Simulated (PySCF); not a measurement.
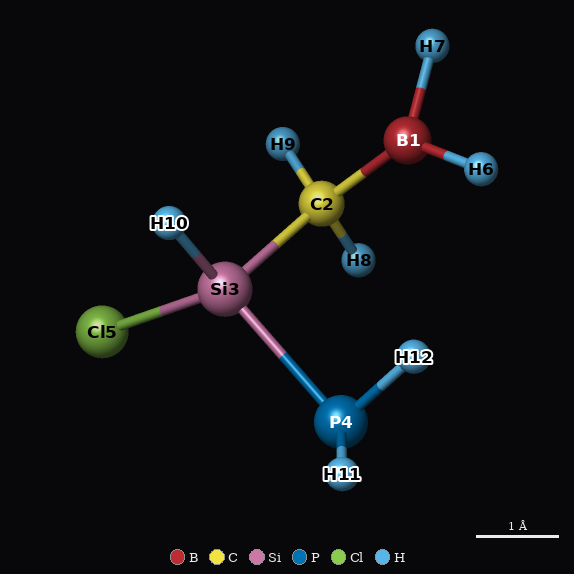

Geometry: a frame of a GFN2-xTB molecular-dynamics simulation, not a minimum.

Q: How are the neighbours of atom 2 arranged?

A: C2 has 4 neighbours (B1 at 1.49, Si3 at 1.78, H8 at 1.14, H9 at 1.11 Å); the arrangement is tetrahedral.

Q: What is the geometry at P4?

A: P4 has 3 neighbours (Si3 at 2.19, H11 at 1.29, H12 at 1.34 Å); the arrangement is trigonal pyramidal.

Q: What is the dihedral angle B1–C2–Si3–Cl5?

A: 168° in size, that is anti.

The PBE0/pcSseg-1 NMR shielding run behind this (12 atoms in its input) took 10 s (wall time) on one thread of Arm Neoverse V1, with a peak memory of 0.73 GiB. The host was shared with other jobs, which can slow a run.
